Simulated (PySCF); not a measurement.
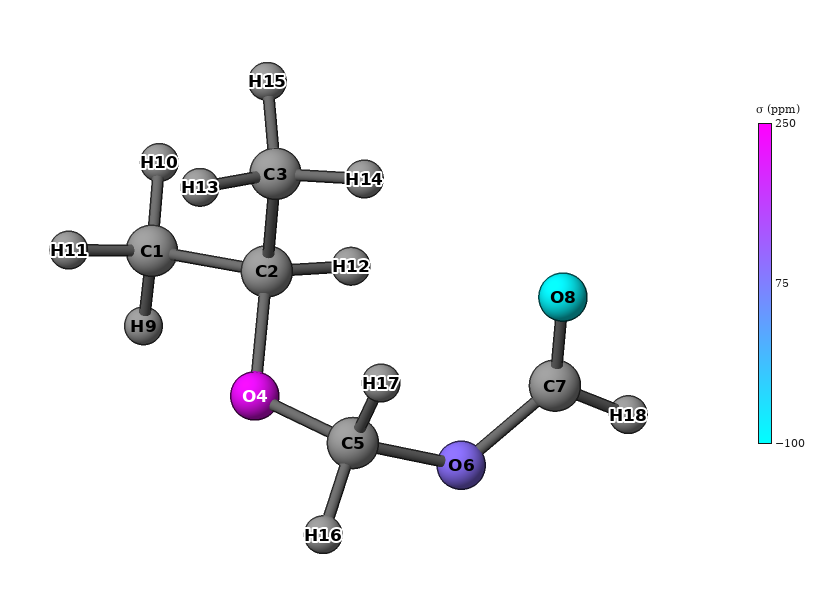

Atoms are coloured by their isotropic NMR shieldings (O only, the others grey). Geometry: an end point of a reaction path computed with GFN2-xTB. Method: GIAO PBE0/pcSseg-1 NMR shielding, non-relativistic, gas phase (PySCF 2.14.0).

Give the isotropic NMR shieldings of the O atoms atom by atom.

| atom | σ (ppm) |
| --- | --- |
| O4 | 229.4 |
| O6 | 94.0 |
| O8 | −90.0 |

The PBE0/pcSseg-1 NMR shielding run behind this (18 atoms in its input) needed 21 s of wall time on one thread of Arm Neoverse V2, with a peak memory of 0.9 GiB. The host was shared with other jobs, which can slow a run.
